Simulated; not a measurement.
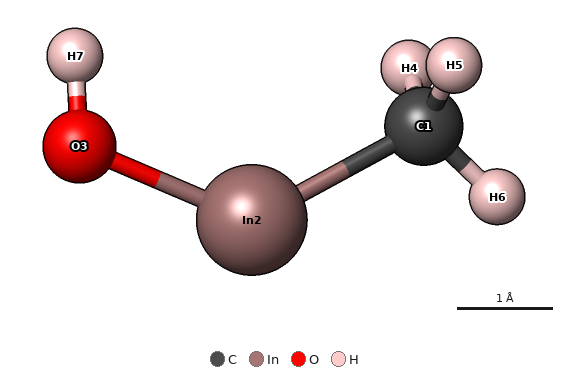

Figure 1. The starting structure (ball-and-stick view, seen at a tilt; atoms are numbered from 1 in the order of the input). Sticks mark near contacts.

# Run report: CH₄InO, geometry relaxation

- system: CH₄InO, multiplicity 2
- method: B3LYP/def2-SVP, UKS, core potentials def2-SVP

Figures and captions count atoms from 1; the log counts them from 0 in places.

## What the program printed
```
The last accepted step is kept in runs//last_step.txt (removed where the run ends without a failure and the disk answers)
Functional definition: B3LYP
  name "B3LYP"
  parameter a0 = 0.2
  parameter ax = 0.72
  parameter ac = 0.81
  exchange = (1 - a0 - ax)*slater_x + ax*b88_x + a0*exact_x
  correlation = (1 - ac)*vwn_rpa_c + ac*lyp_c
891 factors; integrals over basis functions are off by at most 3.4e-4 eV
mean field evaluation 1: about -8309.3584 eV, gradient 5.3e1 eV
mean field evaluation 2: about -8228.4874 eV, gradient 1.2e2 eV
mean field evaluation 4: about -8321.3062 eV, gradient 8.9e0 eV
mean field evaluation 8: about -8321.7801 eV, gradient 1.1e-1 eV
mean field evaluation 16: about -8321.7802 eV, gradient 3.7e-5 eV
mean field -8321.78021853 eV, -305.8197823256 hartree, gradient 3.7e-5 eV, S^2 0.753350; 0 other end points of the search recorded, 0 dependent functions left out
the calculation of the forces begins
reference -8321.78045154 eV, -305.8197908886 hartree; 20, 19 occupied and 54, 55 virtual orbitals, 891 factors
relax step   1: F+E_penalty+E_count = -8321.78021853 eV  Δ(F+E_penalty+E_count) = +0.000e0 eV  max|allowed force component| = 1.087e0 eV/Å  Δτ_max = 0.0000 Å  (28 SCF iters, accepted)
these checks for a lower state are left out or cut short: starts, cluster_reference, orbital_swaps, neighbouring_geometries, increment
891 factors; integrals over basis functions are off by at most 3.6e-4 eV
mean field -8321.92227215 eV, -305.8250027002 hartree, gradient 8.1e-6 eV, S^2 0.754996; 0 other end points of the search recorded, 0 dependent functions left out
the calculation of the forces begins
reference -8321.92250371 eV, -305.8250112098 hartree; 20, 19 occupied and 54, 55 virtual orbitals, 891 factors
relax step   2: F+E_penalty+E_count = -8321.92227215 eV  Δ(F+E_penalty+E_count) = -1.421e-1 eV  max|allowed force component| = 3.384e-1 eV/Å  Δτ_max = 0.1436 Å  (33 SCF iters, accepted)
these checks for a lower state are left out or cut short: starts, cluster_reference, orbital_swaps, neighbouring_geometries, increment
891 factors; integrals over basis functions are off by at most 4.1e-4 eV
mean field -8321.93518292 eV, -305.8254771619 hartree, gradient 9.3e-6 eV, S^2 0.755992; 0 other end points of the search recorded, 0 dependent functions left out
the calculation of the forces begins
reference -8321.93541413 eV, -305.8254856589 hartree; 20, 19 occupied and 54, 55 virtual orbitals, 891 factors
relax step   3: F+E_penalty+E_count = -8321.93518292 eV  Δ(F+E_penalty+E_count) = -1.291e-2 eV  max|allowed force component| = 2.116e-1 eV/Å  Δτ_max = 0.1029 Å  (33 SCF iters, accepted)
these checks for a lower state are left out or cut short: starts, cluster_reference, orbital_swaps, neighbouring_geometries, increment
891 factors; integrals over basis functions are off by at most 3.9e-4 eV
mean field evaluation 32: about -8321.9185 eV, gradient 9.9e-1 eV
mean field -8321.93990772 eV, -305.8256507953 hartree, gradient 1.8e-5 eV, S^2 0.756008; 0 other end points of the search recorded, 0 dependent functions left out
the calculation of the forces begins
reference -8321.94013878 eV, -305.8256592866 hartree; 20, 19 occupied and 54, 55 virtual orbitals, 891 factors
relax step   4: F+E_penalty+E_count = -8321.93990772 eV  Δ(F+E_penalty+E_count) = -4.725e-3 eV  max|allowed force component| = 1.412e-1 eV/Å  Δτ_max = 0.0446 Å  (32 SCF iters, accepted)
these checks for a lower state are left out or cut short: starts, cluster_reference, orbital_swaps, neighbouring_geometries, increment
891 factors; integrals over basis functions are off by at most 3.9e-4 eV
mean field -8321.94103764 eV, -305.8256923191 hartree, gradient 7.2e-6 eV, S^2 0.755975; 0 other end points of the search recorded, 0 dependent functions left out
the calculation of the forces begins
reference -8321.94126867 eV, -305.8257008092 hartree; 20, 19 occupied and 54, 55 virtual orbitals, 891 factors
relax step   5: F+E_penalty+E_count = -8321.94103764 eV  Δ(F+E_penalty+E_count) = -1.130e-3 eV  max|allowed force component| = 6.164e-2 eV/Å  Δτ_max = 0.0078 Å  (28 SCF iters, accepted)
these checks for a lower state are left out or cut short: starts, cluster_reference, orbital_swaps, neighbouring_geometries, increment
891 factors; integrals over basis functions are off by at most 3.9e-4 eV
mean field -8321.94123394 eV, -305.8256995330 hartree, gradient 1.5e-5 eV, S^2 0.756060; 0 other end points of the search recorded, 0 dependent functions left out
the calculation of the forces begins
reference -8321.94146507 eV, -305.8257080268 hartree; 20, 19 occupied and 54, 55 virtual orbitals, 891 factors
relax step   6: F+E_penalty+E_count = -8321.94123394 eV  Δ(F+E_penalty+E_count) = -1.963e-4 eV  max|allowed force component| = 7.083e-3 eV/Å  Δτ_max = 0.0065 Å  (28 SCF iters, accepted)
891 factors; integrals over basis functions are off by at most 3.9e-4 eV
mean field evaluation 64: about -8321.9412 eV, gradient 5.4e-3 eV
```

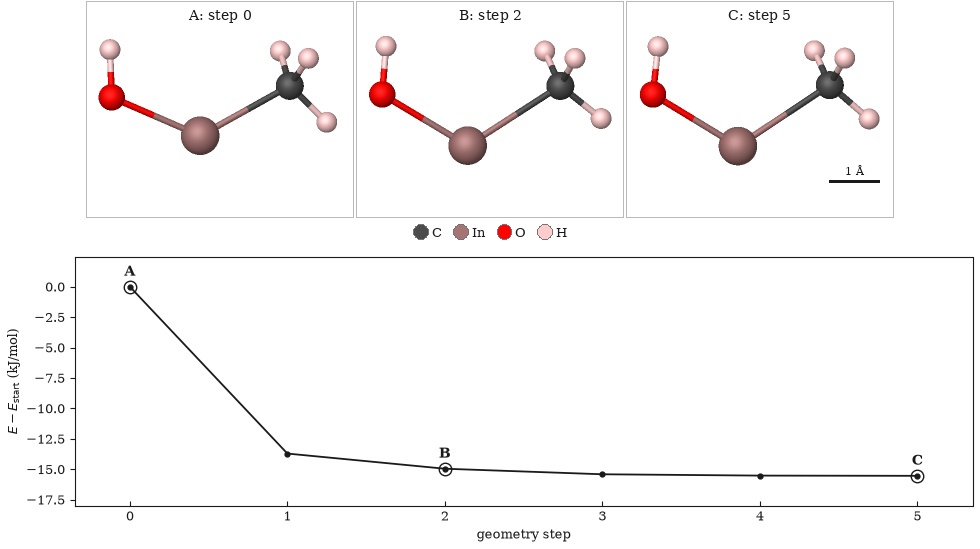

Figure 2. Frames of the relaxation (ball-and-stick view, seen at a tilt) above the curves, on which the letters mark them (the first geometry is step 0 here and step 1 in the log).

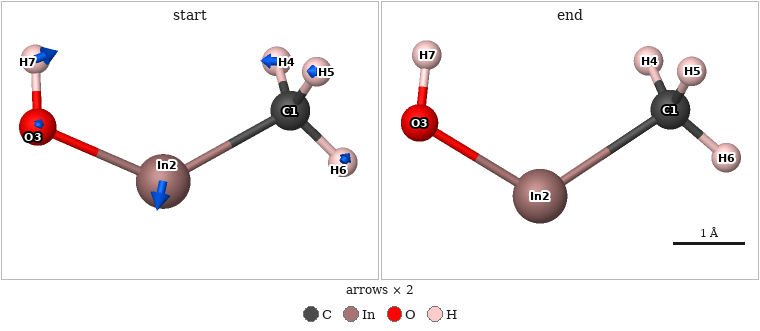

Figure 3. Before (left) and after (right) the relaxation, at one scale (ball-and-stick view, seen at a tilt). The blue arrows give the displacements, magnified 2 times. After 5 geometry steps the energy has fallen by 15.5 kJ/mol. Largest force component: 1.1 eV/Å at the start, 0.0071 eV/Å at the end. The atom that moves furthest after the best rigid fit is In2 (0.22 Å). By element the largest moves are In 0.22 Å, H 0.18 Å, O 0.06 Å, C 0.01 Å. Distances before and after: C1–In2 2.127 → 2.285 Å, In2–O3 1.993 → 2.042 Å, C1–H4 1.090 → 1.100 Å, O3–H7 0.959 → 0.969 Å. Among the angles that change: C1–In2–O3 129.1° → 117.0°, In2–C1–H4 109.8° → 106.7°, In2–C1–H5 109.5° → 106.5°. (Atoms are counted from 1 in the order of the input.)

```
mean field -8321.94123394 eV, -305.8256995330 hartree, gradient 1.5e-5 eV, S^2 0.756060; 1 other end points of the search recorded, 0 dependent functions left out
the calculation of the forces begins
reference -8321.94146507 eV, -305.8257080268 hartree; 20, 19 occupied and 54, 55 virtual orbitals, 891 factors
Total energy: -8321.94146507 eV, -305.8257080268 hartree
Atom 0 at    -0.096244     0.931219    -1.365899 Å, force    -0.002444     0.004357     0.003509 eV/Å
Atom 1 at     0.262718    -0.493256     0.384718 Å, force     0.002158    -0.002831     0.001533 eV/Å
Atom 2 at    -0.931333    -0.264075     2.025629 Å, force     0.003270     0.000623    -0.004811 eV/Å
Atom 3 at    -1.172049     0.890427    -1.590443 Å, force     0.004350     0.004743     0.003608 eV/Å
Atom 4 at     0.205238     1.931225    -1.021355 Å, force    -0.005972    -0.007083    -0.003157 eV/Å
Atom 5 at     0.506684     0.604840    -2.221743 Å, force     0.003383    -0.001383    -0.003577 eV/Å
Atom 6 at    -1.581214     0.448920     1.935094 Å, force    -0.004744     0.001574     0.002896 eV/Å
Dipole moment:     0.036166     0.231375    -0.445240 e Å
```

## Trajectory as extended XYZ (Å, eV, eV/Å), 6 frames, from step=1 to step=6
```
7
Properties=species:S:1:pos:R:3:forces:R:3 step=1 energy=-8321.78022
C    -0.0866    0.9202   -1.3662   -0.2237   0.6856  -0.7603
In    0.1229   -0.3361    0.3378    0.8615  -1.0872   0.3249
O    -0.8986   -0.3129    2.0486   -0.1775  -0.1591   0.5682
H    -1.1264    0.9292   -1.6928   -0.3920  -0.0153  -0.1337
H     0.2121    1.9363   -1.1077    0.1336   0.3635   0.1111
H     0.5475    0.5489   -2.1698    0.1957  -0.1374  -0.2130
H    -1.5771    0.3637    2.0961   -0.3976   0.3498   0.1028
7
Properties=species:S:1:pos:R:3:forces:R:3 step=2 energy=-8321.92227
C    -0.0970    0.9322   -1.3719   -0.0296   0.2453  -0.3384
In    0.2111   -0.4449    0.3692    0.0003  -0.1393   0.2278
O    -0.9194   -0.2957    2.0621    0.0028  -0.0019  -0.0008
H    -1.1492    0.9349   -1.6883   -0.1010  -0.1039   0.0845
H     0.2051    1.9515   -1.0942    0.0587   0.0252   0.1354
H     0.5364    0.5710   -2.1901    0.0543  -0.0400  -0.0571
H    -1.5931    0.4004    2.0591    0.0144   0.0145  -0.0513
7
Properties=species:S:1:pos:R:3:forces:R:3 step=3 energy=-8321.93518
C    -0.0824    0.9220   -1.3769   -0.1534   0.1759  -0.1575
In    0.2509   -0.4909    0.3857   -0.0301  -0.0092   0.0650
O    -0.9329   -0.2646    2.0431   -0.0672   0.1273  -0.1042
H    -1.1660    0.8867   -1.5989    0.2077  -0.0110   0.0307
H     0.2072    1.9284   -1.0266   -0.0169  -0.1278  -0.0292
H     0.5145    0.6250   -2.2558   -0.0835  -0.0212   0.2116
H    -1.5975    0.4427    1.9754    0.1435  -0.1340  -0.0163
7
Properties=species:S:1:pos:R:3:forces:R:3 step=4 energy=-8321.93991
C    -0.0973    0.9291   -1.3615   -0.0215   0.0596  -0.1412
In    0.2643   -0.5013    0.3811   -0.0457   0.0328   0.0300
O    -0.9267   -0.2599    2.0232   -0.0487   0.0472  -0.0011
H    -1.1750    0.8952   -1.5968    0.1227  -0.0286   0.0379
H     0.1999    1.9346   -1.0213   -0.0019  -0.0911  -0.0064
H     0.5123    0.6019   -2.2177   -0.0799   0.0483   0.0922
H    -1.5838    0.4498    1.9391    0.0751  -0.0683  -0.0115
7
Properties=species:S:1:pos:R:3:forces:R:3 step=5 energy=-8321.94104
C    -0.0958    0.9292   -1.3645   -0.0118   0.0364  -0.0616
In    0.2593   -0.4954    0.3822    0.0083  -0.0043  -0.0039
O    -0.9284   -0.2622    2.0248   -0.0218   0.0082   0.0225
H    -1.1715    0.8921   -1.5957    0.0346  -0.0131   0.0122
H     0.2015    1.9318   -1.0216    0.0035  -0.0293   0.0014
H     0.5107    0.6052   -2.2207   -0.0254   0.0118   0.0352
H    -1.5820    0.4487    1.9415    0.0126  -0.0097  -0.0057
7
Properties=species:S:1:pos:R:3:forces:R:3 step=6 energy=-8321.94123
C    -0.0962    0.9312   -1.3659   -0.0024   0.0044   0.0035
In    0.2627   -0.4933    0.3847    0.0022  -0.0028   0.0015
O    -0.9313   -0.2641    2.0256    0.0033   0.0006  -0.0048
H    -1.1720    0.8904   -1.5904    0.0043   0.0047   0.0036
H     0.2052    1.9312   -1.0214   -0.0060  -0.0071  -0.0032
H     0.5067    0.6048   -2.2217    0.0034  -0.0014  -0.0036
H    -1.5812    0.4489    1.9351   -0.0047   0.0016   0.0029
```

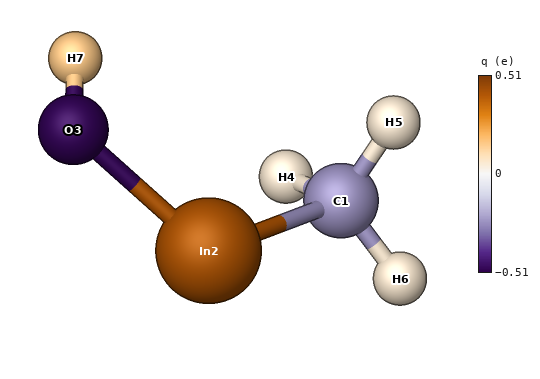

Figure 4. Mulliken charges, as the colour of each atom (ball-and-stick view, seen at a tilt; atoms are numbered from 1 in the order of the input). By element: C −0.25, In +0.41, O −0.49 and H +0.05 to +0.16 e.

The run was set up as follows.

## The input
```yaml
crystal:
  periodic: [false, false, false]
  atoms:
    - symbol: C
      position_ang: [-0.086600, 0.920200, -1.366200]
    - symbol: In
      position_ang: [0.122900, -0.336100, 0.337800]
    - symbol: O
      position_ang: [-0.898600, -0.312900, 2.048600]
    - symbol: H
      position_ang: [-1.126400, 0.929200, -1.692800]
    - symbol: H
      position_ang: [0.212100, 1.936300, -1.107700]
    - symbol: H
      position_ang: [0.547500, 0.548900, -2.169800]
    - symbol: H
      position_ang: [-1.577100, 0.363700, 2.096100]
basis:
  gaussian:
    orbitals: def2-SVP
magnetization:
  spin_polarized: true
  initial_magnetization: 1
hamiltonian:
  xc: {name: B3LYP}
relax: {}
```

Command:
```bash
dft run input.yaml --threads 1 --pin off --max-ram 3480MiB --events-out events.jsonl --progress --plain --runs-dir runs
```

## Summary

```json
{"quantity": "outcome", "value": "converged"}
{"quantity": "total energy", "value": "−305.825708 hartree"}
{"quantity": "basis functions", "value": "74"}
{"quantity": "largest force", "value": "0.010 eV/Å"}
{"quantity": "⟨S²⟩", "value": "0.756"}
{"quantity": "SCF solution under orbital rotations", "value": "stable"}
{"quantity": "dipole moment", "value": "2.42 D"}
{"quantity": "hardware", "value": "1 thread of Arm Neoverse V2, 112 GiB of memory available, shared host"}
{"quantity": "wall time", "value": "30 s"}
{"quantity": "peak memory", "value": "0.19 GiB"}
```
